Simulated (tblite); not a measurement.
## SnH$_{2}$S$_{2}$F$_{2}$: frequency calculation

The run: frequency calculation of SnH$_{2}$S$_{2}$F$_{2}$. Method and program: GFN1-xTB, R-SCC (tblite 0.8.0).

The geometry was optimised with GFN1-xTB.

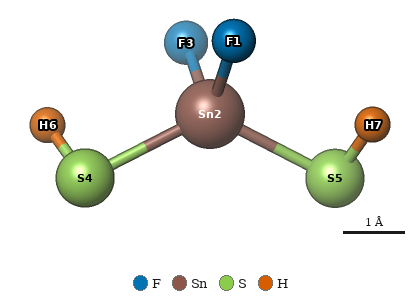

Fig. 1: The structure as given in the input (ball-and-stick view, seen on its broad side; atoms are numbered from 1 in the order of the input). Sticks mark near contacts.

Summary

- outcome: converged
- total energy: −21.327584 hartree
- basis functions: 39
- largest force: 0.001 eV/Å
- HOMO: −12.44 eV
- LUMO: −9.50 eV
- zero-point energy: 0.020773 hartree
- dipole moment: 3.46 D
- wavenumbers, lowest and highest: 61 and 2711 cm⁻¹
- hardware: 1 thread of Intel Xeon @ 2.70GHz, 189 GiB of memory available, shared host
- wall time: 0.75 s
- peak memory: 0.068 GiB

Input (xtb_job.py)
```python
"""GFN1-xTB harmonic vibrations"""
import json
import numpy as np
from tblite.interface import Calculator
from tblite.interface import symbols_to_numbers
from ase.data import atomic_masses

symbols = list(map(str, np.loadtxt("input.xyz", skiprows=2, usecols=0, dtype=str, ndmin=1)))
numbers = np.array(symbols_to_numbers(symbols))
positions = np.loadtxt("input.xyz", skiprows=2, usecols=(1, 2, 3), ndmin=2) / 0.5291772

xtb = Calculator("GFN1-xTB", numbers, positions, charge=0, uhf=0)
xtb.set("verbosity", 0)
xtb.set("accuracy", 0.01)
wfn = xtb.singlepoint()
h = 0.005  # bohr
n = positions.size
H, D = np.zeros((n, n)), np.zeros((n, 3))
for a in range(n):
    g, d = [], []
    for sign in (1, -1):
        x = positions.ravel().copy()
        x[a] += sign * h
        xtb.update(x.reshape(-1, 3))
        y = xtb.singlepoint()
        g.append(y.get('gradient').ravel())
        d.append(y.get('dipole'))
    H[a], D[a] = (g[0] - g[1]) / (2 * h), (d[0] - d[1]) / (2 * h)
mass = np.repeat(atomic_masses[numbers], 3)
H = (H + H.T) / 2 / np.sqrt(np.outer(mass, mass))
# project out translations and rotations
com = positions - atomic_masses[numbers] @ positions / atomic_masses[numbers].sum()
T = [np.tile(v, len(numbers)) for v in np.eye(3)] + [np.cross(com, v).ravel() for v in np.eye(3)]
U, sv, _ = np.linalg.svd((np.array(T) * np.sqrt(mass)).T)
Q = U[:, (sv > 1e-3 * sv.max()).sum():]
w, V = np.linalg.eigh(Q.T @ H @ Q)
freq = np.sign(w) * np.sqrt(np.abs(w)) * 5140.487
inten = (((Q @ V).T / np.sqrt(mass)) @ D) ** 2
inten = inten.sum(axis=1) * 974.88
print(f"E = {wfn.get('energy'):.8f} Eh, max gradient {np.abs(wfn.get('gradient')).max():.2e} Eh/bohr")
print("mode   frequency/cm^-1   IR/(km/mol)")
for i, (v, s) in enumerate(zip(freq, inten), 1):
    print(f"{i:4d} {v:14.2f} {s:14.3f}")
zpe = freq[freq > 0].sum() / 2 / 219474.63
print(f"imaginary modes: {(freq < -10).sum()}, zero-point energy {zpe:.6f} Eh = {zpe * 27.211386:.4f} eV")
out = {k: np.asarray(wfn.get(k)).tolist() for k in ("energy", "gradient", "charges", "dipole", "orbital-energies", "orbital-occupations")}
out.update(symbols=symbols, positions=(positions * 0.529177210903).tolist(), frequencies=freq.tolist(), intensities=inten.tolist(), zpe=zpe)
json.dump(out, open("results.json", "w"))
```

File input.xyz
```
7

F      0.543385    -1.833441     0.359955
Sn     0.017203    -0.013744     0.002030
F      1.061024     0.993682     1.271537
S     -2.182373     0.388659     0.751673
S      0.823306     0.304138    -2.191418
H     -1.753368     0.879223     1.891683
H      1.552124    -0.786517    -2.131160
```

Command:
```bash
python xtb_job.py
```

Output
```
E = -21.32758420 Eh, max gradient 2.46e-05 Eh/bohr
mode   frequency/cm^-1   IR/(km/mol)
   1          60.55          0.565
   2          80.76          4.689
   3          91.93          0.446
   4          96.11          0.332
   5         110.03         69.515
   6         126.55         40.374
   7         143.98         47.971
   8         321.85          0.263
   9         413.35         60.768
  10         449.14         96.209
  11         453.35        102.220
  12         663.50         16.152
  13         684.74         31.759
  14        2711.11        110.287
  15        2711.39         72.686
imaginary modes: 0, zero-point energy 0.020773 Eh = 0.5653 eV
```

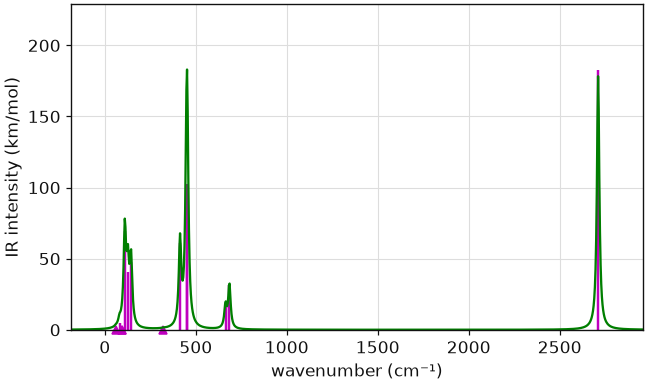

Fig. 2: Harmonic infrared spectrum, unscaled: sticks (degenerate modes added up, dark ones marked on the axis) with a Lorentzian envelope of 16 cm⁻¹ full width, scaled to the tallest stick. 15 modes from 61 to 2711 cm⁻¹, none imaginary. The strongest line is at 2711 cm⁻¹ (183 km/mol). All modes, in cm⁻¹ (km/mol): 61 (0.6), 81 (4.7), 92 (0.4), 96 (0.3), 110 (70), 127 (40), 144 (48), 322 (0.3), 413 (61), 449 (96), 453 (102), 663 (16.2), 685 (32), 2711 (110), 2711 (73).

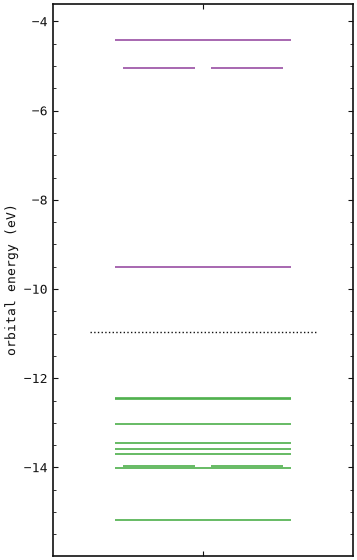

Fig. 3: Orbital energies near the frontier; the dotted line parts filled from empty levels, and levels within 0.02 eV of each other stand side by side. Highest filled −12.44 eV, lowest empty −9.50 eV, 2.94 eV apart.
